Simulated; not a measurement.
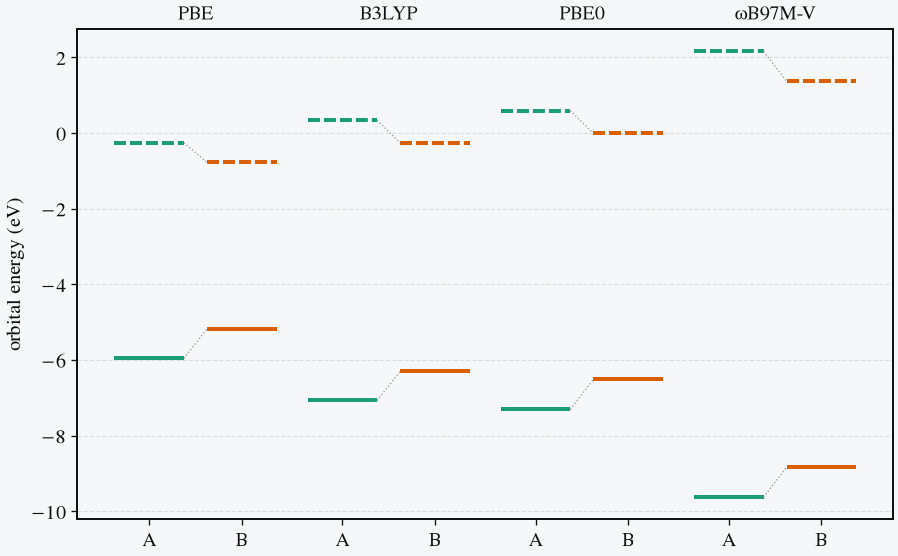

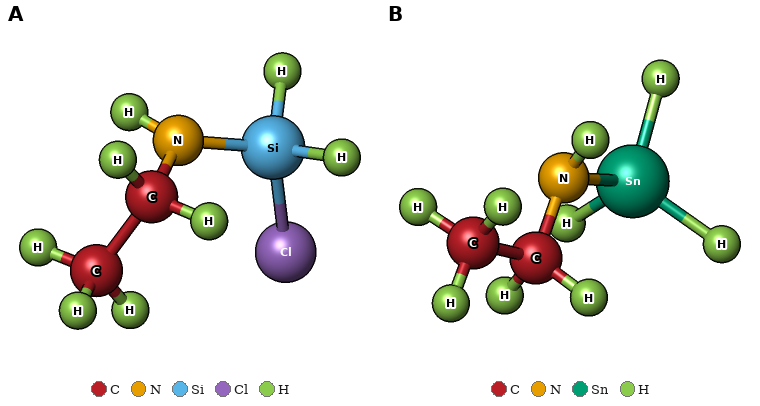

One change: A, C₂H₈ClNSi (SMILES CCN[SiH2]Cl), becomes B, C₂H₉NSn (SMILES CC[NH][SnH3]). SiH₂Cl (bound through Si) on N is replaced by SnH₃. HOMO (solid) and LUMO (dashed) computed in def2-TZVPP at PBE0-D4/def2-TZVP geometries, both minima by their frequencies, gas phase. Empty levels above zero depend strongly on the basis.

Question: What does the change do to HOMO and LUMO?

Answer: PBE: the HOMO rises by 0.78 eV, the LUMO falls by 0.52 eV, and the separation goes from 5.70 to 4.40 eV. B3LYP: the HOMO rises by 0.77 eV, the LUMO falls by 0.60 eV, and the separation goes from 7.41 to 6.03 eV. PBE0: the HOMO rises by 0.80 eV, the LUMO falls by 0.60 eV, and the separation goes from 7.90 to 6.50 eV. ωB97M-V: the HOMO rises by 0.79 eV, the LUMO falls by 0.79 eV, and the separation goes from 11.78 to 10.20 eV.

Question: Do the functionals agree on the effect?

Answer: They agree on the direction for both levels; the HOMO shift lies between 0.77 and 0.80 eV and the LUMO shift between −0.79 and −0.52 eV, while the separations themselves differ by up to 6.1 eV between functionals.

Note: core potentials past krypton; spin-orbit coupling is left out, and with Sn it can shift these values; one conformer of each flexible molecule.
